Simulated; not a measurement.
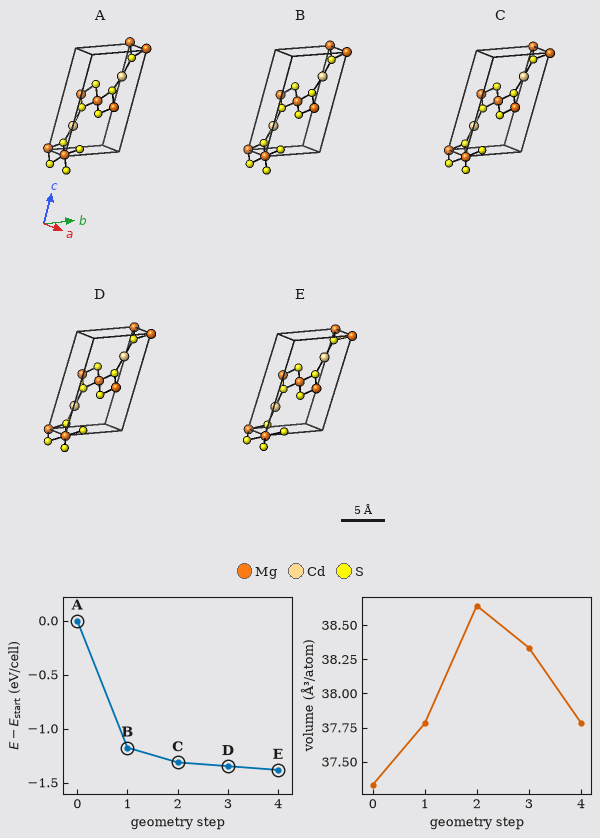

Frames of a relaxation of a crystal of MgCdS$_{2}$ (a generated structure, set up in P1) (coarse preliminary run), marked on the history of the run. The picture is a ball-and-stick view of the cell of the calculation, seen from a free direction.

Theory: DFT PBE, scalar-relativistic, plane waves, PAW.

Input
```yaml
crystal:
  lattice:
    - [3.7767677729, 0.0202971243, 0.0082869347]
    - [1.8790409719, -3.8676957528, 5.0952162198]
    - [1.8164331557, -11.6368500272, -5.0971049118]
  atoms:
    - { symbol: Mg, position: [-0.0570722034, 0.0095419317, 0.0114449558] }
    - { symbol: Mg, position: [0.5137777651, 0.5023333746, 0.4928978887] }
    - { symbol: Cd, position: [0.7727481751, 0.7488737215, 0.7384413225] }
    - { symbol: Cd, position: [0.261905837, 0.2571937894, 0.2413990555] }
    - { symbol: S, position: [0.5935970858, 0.8999767673, 0.9027713294] }
    - { symbol: S, position: [0.1107833763, 0.37685738, 0.408078594] }
    - { symbol: S, position: [0.9100984722, 0.5918802122, 0.61500501] }
    - { symbol: S, position: [0.394161492, 0.1133428233, 0.0899618441] }
basis:
  ecutwfc: 420
kpoints:
  mp_grid: { grid: [4, 4, 4] }
hamiltonian:
  xc: pbe
scf:
  occupations: { method: gaussian, width: 0.1 }
  lower_state_search: "off"
output:
  forces: true
  stress: true
  eigenvalues: true
relax:
  adjacent_minimum: "off"
  f_tol: 0.025
  max_steps: 60
  cell: { stress_tol: 0.25 }
```

Run as
```bash
dft run input.yaml --threads 1 --pin off --max-ram 2560MiB --backend cpu --events-out ev --progress --plain --runs-dir out
```

Describe the path.

The run was cut off at its time limit before the relaxation converged, so the last structure is only a point on the way. The atom that moves furthest relative to the cell is S8 (0.62 Å along [−1 3 −1]). By element the largest moves are S 0.62 Å, Cd 0.37 Å, Mg 0.25 Å. The drawn cell changes as follows: a 3.777 → 3.861 Å (+2.2 %), b 6.667 → 7.066 Å (+6.0 %), c 12.833 → 12.081 Å (−5.9 %), α 74.8° → 72.5°, β 82.2° → 81.7°, γ 73.7° → 74.5°; the volume changes by +1.2 %. Among the contacts that change: Mg1–S8 2.187 → 2.541 Å, Cd3–S7 2.053 → 2.322 Å, Cd3–S5 2.503 → 2.327 Å, Mg1–S5 2.667 → 2.499 Å. Bond angles that change, for instance: S5–Mg1–S8 167.9° → 178.9°, Mg1–S8–Mg1 109.7° → 99.4°, S8–Mg1–S8 109.7° → 99.4°. The space group stays P1 (No. 1). Over 4 geometry steps the energy falls by 1.383 eV per cell of the calculation. Largest force component: 6.7 eV/Å at the start, 0.34 eV/Å at the end. The pressure goes from 2.21 to −0.15 GPa. Cost: 8.6 min on 1 thread of Intel(R) Xeon(R) Processor @ 2.50GHz (Skylake/Cascade Lake), with other jobs on the host, peak memory 0.71 GiB. From step 0 to 1: Cd3 moves most (0.18 Å), volume +1.2 %, energy −1.176 eV per cell of the calculation. From step 1 to 2: S8 moves most (0.20 Å), volume +2.3 %, energy −0.136 eV per cell of the calculation. From step 2 to 3: S8 moves most (0.20 Å), volume −0.8 %, energy −35.3 meV per cell of the calculation. From step 3 to 4: S8 moves most (0.19 Å), volume −1.4 %, energy −35.0 meV per cell of the calculation.
